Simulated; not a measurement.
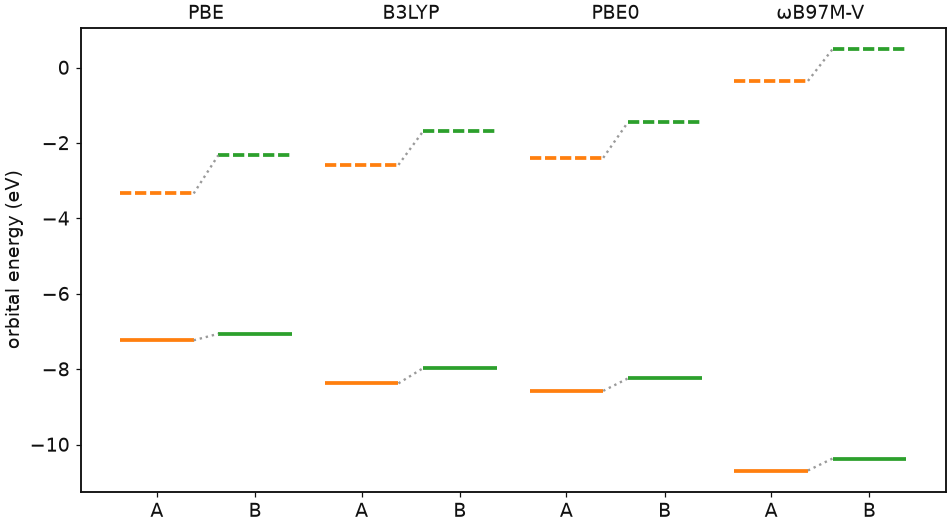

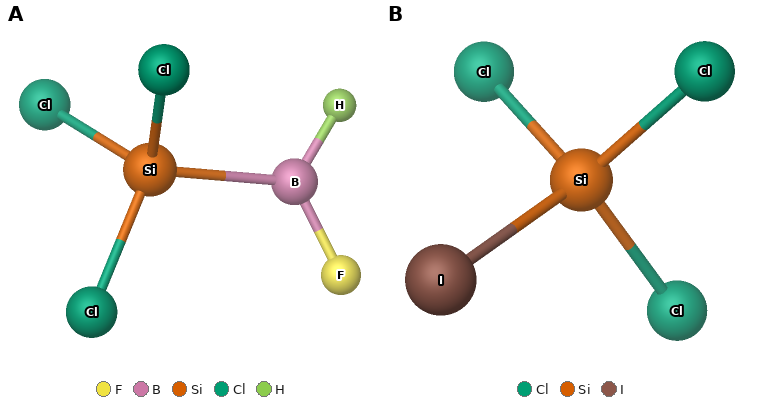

One change: A, BSiHCl₃F (SMILES FB[Si](Cl)(Cl)Cl), becomes B, SiICl₃ (SMILES Cl[Si](Cl)(Cl)I). BHF (bound through B) on Si is replaced by I. HOMO (solid) and LUMO (dashed) computed in def2-TZVPP at PBE0-D4/def2-TZVP geometries, both minima by their frequencies, gas phase. Empty levels above zero depend strongly on the basis.

Question: What does the change do to HOMO and LUMO?

Answer: PBE: the HOMO rises by 0.17 eV, the LUMO rises by 1.01 eV, and the separation goes from 3.90 to 4.74 eV. B3LYP: the HOMO rises by 0.40 eV, the LUMO rises by 0.89 eV, and the separation goes from 5.80 to 6.28 eV. PBE0: the HOMO rises by 0.33 eV, the LUMO rises by 0.94 eV, and the separation goes from 6.18 to 6.79 eV. ωB97M-V: the HOMO rises by 0.32 eV, the LUMO rises by 0.84 eV, and the separation goes from 10.33 to 10.86 eV.

Question: Do the functionals agree on the effect?

Answer: They agree on the direction for both levels; the HOMO shift lies between 0.17 and 0.40 eV and the LUMO shift between 0.84 and 1.01 eV, while the separations themselves differ by up to 6.4 eV between functionals.

Known limits of this run: core potentials past krypton; spin-orbit coupling is left out, and with I it can shift these values.
